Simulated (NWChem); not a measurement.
# Run report: CH$_{3}$Cl$_{3}$Si (charge +1), single-point calculation (part 1 of 4)

System: CH$_{3}$Cl$_{3}$Si, charge +1, multiplicity 2.
Method: HF/cc-pVDZ, UHF (NWChem 7.3.0).

The geometry is that of the parent species in another charge or spin state. The geometry comes from this level: PBE0-D4/def2-TZVP.

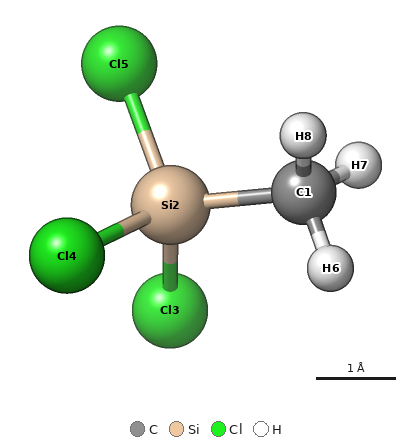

Fig. 1: The input geometry (ball-and-stick view, seen at a tilt; atoms are numbered from 1 in the order of the input).

Key numbers

| quantity | value |
| --- | --- |
| outcome | converged |
| total energy | −1706.810760 hartree |
| basis functions | 101 |
| ⟨S²⟩ | 0.773 |
| hardware | 1 thread of Intel Xeon @ 2.90GHz (Ice Lake), 16 GiB of memory available, shared host |
| wall time | 3.9 min |
| peak memory | 0.1 GiB |

Input file
```
start mol
title "CH3Cl3Si energy"
memory stack 880 mb heap 220 mb global 1100 mb
charge 1

geometry units angstroms noautosym nocenter noautoz
   C    -0.728900   -0.279600    0.686100
   Si    0.568900    0.197900   -0.528700
   Cl    2.360400   -0.640000   -0.033600
   Cl    0.065900   -0.429500   -2.402200
   Cl    0.801200    2.223000   -0.573800
   H    -0.844500   -1.365200    0.700800
   H    -0.448300    0.061100    1.684800
   H    -1.682600    0.175200    0.410800
end

basis spherical bse
   * library cc-pVDZ
end

scf
   doublet
   uhf
   thresh 1e-08
   maxiter 80
end

task scf energy
```

Launch command:
```bash
nwchem mol.nw > mol.out
```

Log
```
Northwest Computational Chemistry Package (NWChem) 7.3.0
             --------------------------------------------------------

           Job information
           ---------------

    nwchem branch   = 7.3.0
    use scalapack   = T
    input           = mol.nw
    prefix          = mol.
    data base       = ./mol.db
    status          = startup
    nproc           =        1

           Memory information
           ------------------

    heap     =     28835834 doubles =      220.0 Mbytes
    stack    =    115343359 doubles =      880.0 Mbytes
    global   =    144179200 doubles =     1100.0 Mbytes (distinct from heap & stack)
    total    =    288358393 doubles =     2200.0 Mbytes
    verify   = yes
    hardfail = no

           Directory information
           ---------------------

  0 permanent = .
  0 scratch   = .

                                NWChem Input Module
                                -------------------

                                  CH3Cl3Si energy
                                  ---------------

 Scaling coordinates for geometry "geometry" by  1.889725989
 (inverse scale =  0.529177249)

                             Geometry "geometry" -> ""
                             -------------------------

 Output coordinates in angstroms (scale by  1.889725989 to convert to a.u.)

  No.       Tag          Charge          X              Y              Z
 ---- ---------------- ---------- -------------- -------------- --------------
    1 C                    6.0000    -0.72890000    -0.27960000     0.68610000
    2 Si                  14.0000     0.56890000     0.19790000    -0.52870000
    3 Cl                  17.0000     2.36040000    -0.64000000    -0.03360000
    4 Cl                  17.0000     0.06590000    -0.42950000    -2.40220000
    5 Cl                  17.0000     0.80120000     2.22300000    -0.57380000
    6 H                    1.0000    -0.84450000    -1.36520000     0.70080000
    7 H                    1.0000    -0.44830000     0.06110000     1.68480000
    8 H                    1.0000    -1.68260000     0.17520000     0.41080000

      Atomic Mass
      -----------

      C                 12.000000
      Si                27.976930
      Cl                34.968850
      H                  1.007825

 Effective nuclear repulsion energy (a.u.)     440.2973655374

            Nuclear Dipole moment (a.u.)
            ----------------------------
        X                 Y               Z
 ---------------- ---------------- ----------------
   104.8482339422    36.9887406101   -97.6081267621

            XYZ format geometry
            -------------------
     8
 geometry
 C                    -0.72890000    -0.27960000     0.68610000
 Si                    0.56890000     0.19790000    -0.52870000
 Cl                    2.36040000    -0.64000000    -0.03360000
 Cl                    0.06590000    -0.42950000    -2.40220000
 Cl                    0.80120000     2.22300000    -0.57380000
 H                    -0.84450000    -1.36520000     0.70080000
 H                    -0.44830000     0.06110000     1.68480000
 H                    -1.68260000     0.17520000     0.41080000

 ==============================================================================
                                internuclear distances
 ------------------------------------------------------------------------------
       center one      |      center two      | atomic units |  angstroms
 ------------------------------------------------------------------------------
    2 Si               |   1 C                |     3.47834  |     1.84066
    3 Cl               |   2 Si               |     3.85276  |     2.03879
    4 Cl               |   2 Si               |     3.85274  |     2.03878
    5 Cl               |   2 Si               |     3.85292  |     2.03888
    6 H                |   1 C                |     2.06327  |     1.09184
    7 H                |   1 C                |     2.06336  |     1.09189
    8 H                |   1 C                |     2.06333  |     1.09187
 ------------------------------------------------------------------------------
                         number of included internuclear distances:          7
 ==============================================================================

 ==============================================================================
                                 internuclear angles
 ------------------------------------------------------------------------------
        center 1       |       center 2       |       center 3       |  degrees
 ------------------------------------------------------------------------------
    2 Si               |   1 C                |   6 H                |   109.97
    2 Si               |   1 C                |   7 H                |   109.97
    2 Si               |   1 C                |   8 H                |   109.96
    6 H                |   1 C                |   7 H                |   108.97
    6 H                |   1 C                |   8 H                |   108.97
    7 H                |   1 C                |   8 H                |   108.97
    1 C                |   2 Si               |   3 Cl               |   110.65
    1 C                |   2 Si               |   4 Cl               |   110.65
    1 C                |   2 Si               |   5 Cl               |   110.65
    3 Cl               |   2 Si               |   4 Cl               |   108.27
    3 Cl               |   2 Si               |   5 Cl               |   108.27
    4 Cl               |   2 Si               |   5 Cl               |   108.27
 ------------------------------------------------------------------------------
                            number of included internuclear angles:         12
 ==============================================================================

 Summary of "ao basis" -> "" (spherical)
 ------------------------------------------------------------------------------
       Tag                 Description            Shells   Functions and Types
 ---------------- ------------------------------  ------  ---------------------
 *                          cc-pVDZ                   on all atoms

                      Basis "ao basis" -> "ao basis" (spherical)
                      -----
  [basis functions not shown]

 Summary of "ao basis" -> "ao basis" (spherical)
 ------------------------------------------------------------------------------
       Tag                 Description            Shells   Functions and Types
 ---------------- ------------------------------  ------  ---------------------
 C                          cc-pVDZ                  6       14   3s2p1d
 Si                         cc-pVDZ                  8       18   4s3p1d
 Cl                         cc-pVDZ                  8       18   4s3p1d
 H                          cc-pVDZ                  3        5   2s1p

                                 NWChem SCF Module
                                 -----------------

                                  CH3Cl3Si energy

  ao basis        = "ao basis"
  functions       =   101
  atoms           =     8
  alpha electrons =    37
  beta  electrons =    36
  charge          =   1.00
  wavefunction    = UHF
  input vectors   = atomic
  output vectors  = ./mol.movecs
  use symmetry    = F
  symmetry adapt  = F

 Summary of "ao basis" -> "ao basis" (spherical)
 ------------------------------------------------------------------------------
       Tag                 Description            Shells   Functions and Types
 ---------------- ------------------------------  ------  ---------------------
 C                          cc-pVDZ                  6       14   3s2p1d
 Si                         cc-pVDZ                  8       18   4s3p1d
 Cl                         cc-pVDZ                  8       18   4s3p1d
 H                          cc-pVDZ                  3        5   2s1p

 Forming initial guess at       0.1s

      Superposition of Atomic Density Guess
      -------------------------------------

 Sum of atomic energies:       -1706.42439047

 Renormalizing density from      74.00 to     73

      Non-variational initial energy
      ------------------------------

 Total energy =   -1693.660406
 1-e energy   =   -3192.104272
 2-e energy   =    1058.146501
 HOMO         =      -0.645127
 LUMO         =      -0.216134

 Starting SCF solution at       3.8s

 ----------------------------------------------
         Quadratically convergent UHF

 Convergence threshold     :          1.000E-08
 Maximum no. of iterations :           80
 Integral*density screening:          1.000E-10
 ----------------------------------------------

              iter       energy          gnorm     gmax       time
             ----- ------------------- --------- --------- --------
                 1    -1706.6915660530  8.97D-01  1.28D-01     11.7
                 2    -1706.7966201690  2.35D-01  5.38D-02     28.2
                 3    -1706.8105341980  1.60D-02  6.67D-03     53.4
                 4    -1706.8107591940  7.04D-04  2.25D-04     97.9
                 5    -1706.8107595377  1.34D-06  5.73D-07    165.5
                 6    -1706.8107595377  1.35D-09  3.61D-10    232.7

       Final UHF  results
       ------------------

         Total SCF energy =  -1706.810759537734
      One electron energy =  -3221.407849393761
      Two electron energy =   1074.299724318617
 Nuclear repulsion energy =    440.297365537411

                       Sz =      0.5000
                 Sz(Sz+1) =      0.7500
                      S^2 =      0.7729

        Time for solution =    228.8s

          Final alpha eigenvalues
          -----------------------

              1
    1 -105.0500
    2 -105.0500
    3 -105.0500
    4  -69.1495
    5  -11.5457
    6  -10.7775
    7  -10.7775
    8  -10.7775
    9   -8.2468
   10   -8.2468
   11   -8.2468
   12   -8.2419
   13   -8.2419
   14   -8.2419
   15   -8.2408
   16   -8.2408
   17   -8.2408
   18   -6.4874
   19   -4.5980
   20   -4.5923
   21   -4.5923
   22   -1.3625
   23   -1.3081
   24   -1.3081
   25   -1.2788
   26   -0.9395
   27   -0.8665
   28   -0.8665
   29   -0.8132
   30   -0.7661
   31   -0.7661
   32   -0.6989
   33   -0.6985
   34   -0.6985
   35   -0.6670
   36   -0.6670
   37   -0.6510
   38   -0.0391
   39   -0.0300
   40   -0.0300
   41   -0.0165
   42    0.0324
   43    0.0324
   44    0.0363
   45    0.1978
   46    0.2200
   47    0.2201

          Final beta eigenvalues
          ----------------------

              1
    1 -105.0481
    2 -105.0481
    3 -105.0481
    4  -69.1491
    5  -11.5311
    6  -10.7756
    7  -10.7756
    8  -10.7756
    9   -8.2420
   10   -8.2420
   11   -8.2420
   12   -8.2397
   13   -8.2397
   14   -8.2397
   15   -8.2374
   16   -8.2374
   17   -8.2374
   18   -6.4873
   19   -4.5933
   20   -4.5933
   21   -4.5911
   22   -1.3430
   23   -1.2915
   24   -1.2915
   25   -1.2019
   26   -0.8855
   27   -0.8518
   28   -0.8518
   29   -0.7528
   30   -0.7528
   31   -0.7192
   32   -0.6795
   33   -0.6795
   34   -0.6474
   35   -0.6473
   36   -0.6470
   37   -0.3750
   38   -0.0241
   39   -0.0217
   40   -0.0216
   41   -0.0103
   42    0.0390
   43    0.0390
   44    0.0715
   45    0.2093
   46    0.2208
   47    0.2208

                    UHF Final Alpha Molecular Orbital Analysis
                    ------------------------------------------

 Vector   22  Occ=1.000000D+00  E=-1.362528D+00
              MO Center=  7.9D-01,  2.8D-01, -7.3D-01, r^2= 3.5D+00
   Bfn.  Coefficient  Atom+Function         Bfn.  Coefficient  Atom+Function
  ----- ------------  ---------------      ----- ------------  ---------------
    36      0.274467  3 Cl s                 54      0.274396  4 Cl s
    72      0.274366  5 Cl s                 17      0.244698  2 Si s
    35      0.245326  3 Cl s                 53      0.245252  4 Cl s
    71      0.245215  5 Cl s

 Vector   23  Occ=1.000000D+00  E=-1.308076D+00
              MO Center=  1.6D+00, -1.2D-01, -5.3D-01, r^2= 3.2D+00
   Bfn.  Coefficient  Atom+Function         Bfn.  Coefficient  Atom+Function
  ----- ------------  ---------------      ----- ------------  ---------------
    35      0.428008  3 Cl s                 36      0.417797  3 Cl s
    53     -0.220260  4 Cl s                 54     -0.215013  4 Cl s
    71     -0.207815  5 Cl s                 72     -0.202869  5 Cl s

 Vector   24  Occ=1.000000D+00  E=-1.308064D+00
              MO Center=  4.5D-01,  8.6D-01, -1.4D+00, r^2= 3.2D+00
   Bfn.  Coefficient  Atom+Function         Bfn.  Coefficient  Atom+Function
  ----- ------------  ---------------      ----- ------------  ---------------
    71     -0.374294  5 Cl s                 53      0.367074  4 Cl s
    72     -0.365377  5 Cl s                 54      0.358323  4 Cl s

 Vector   25  Occ=1.000000D+00  E=-1.278777D+00
              MO Center= -4.4D-01, -1.7D-01,  4.2D-01, r^2= 2.2D+00
   Bfn.  Coefficient  Atom+Function         Bfn.  Coefficient  Atom+Function
  ----- ------------  ---------------      ----- ------------  ---------------
     2      0.378280  1 C  s                  3      0.244779  1 C  s
    87      0.163206  6 H  s                 92      0.163180  7 H  s
    97      0.163197  8 H  s

 Vector   26  Occ=1.000000D+00  E=-9.395288D-01
              MO Center=  1.6D-01,  4.9D-02, -1.5D-01, r^2= 4.0D+00
   Bfn.  Coefficient  Atom+Function         Bfn.  Coefficient  Atom+Function
  ----- ------------  ---------------      ----- ------------  ---------------
    17      0.429403  2 Si s                  4      0.225475  1 C  px
     6     -0.211028  1 C  pz                77     -0.155075  5 Cl py
    60      0.150949  4 Cl pz

 Vector   27  Occ=1.000000D+00  E=-8.665170D-01
              MO Center= -6.4D-01, -4.0D-01,  6.2D-01, r^2= 1.8D+00
   Bfn.  Coefficient  Atom+Function         Bfn.  Coefficient  Atom+Function
  ----- ------------  ---------------      ----- ------------  ---------------
     5      0.426865  1 C  py                87     -0.334909  6 H  s
     8      0.202403  1 C  py                92      0.187280  7 H  s

 Vector   28  Occ=1.000000D+00  E=-8.665090D-01
              MO Center= -7.1D-01, -1.1D-01,  6.5D-01, r^2= 1.8D+00
   Bfn.  Coefficient  Atom+Function         Bfn.  Coefficient  Atom+Function
  ----- ------------  ---------------      ----- ------------  ---------------
     4      0.313376  1 C  px                 6      0.312075  1 C  pz
    97     -0.301479  8 H  s                 92      0.278590  7 H  s

 Vector   29  Occ=1.000000D+00  E=-8.131909D-01
              MO Center=  4.3D-01,  1.4D-01, -3.9D-01, r^2= 4.2D+00
   Bfn.  Coefficient  Atom+Function         Bfn.  Coefficient  Atom+Function
  ----- ------------  ---------------      ----- ------------  ---------------
     4      0.232384  1 C  px                22     -0.222368  2 Si px
     6     -0.217493  1 C  pz                24      0.208144  2 Si pz
    77      0.208241  5 Cl py

 Vector   30  Occ=1.000000D+00  E=-7.660685D-01
              MO Center=  1.3D+00,  1.7D-01, -5.2D-01, r^2= 4.3D+00
   Bfn.  Coefficient  Atom+Function         Bfn.  Coefficient  Atom+Function
  ----- ------------  ---------------      ----- ------------  ---------------
    40      0.357861  3 Cl px                77     -0.220659  5 Cl py
    43      0.216091  3 Cl px                59      0.186049  4 Cl py
    22     -0.177961  2 Si px                23      0.178287  2 Si py
    36      0.156261  3 Cl s
```
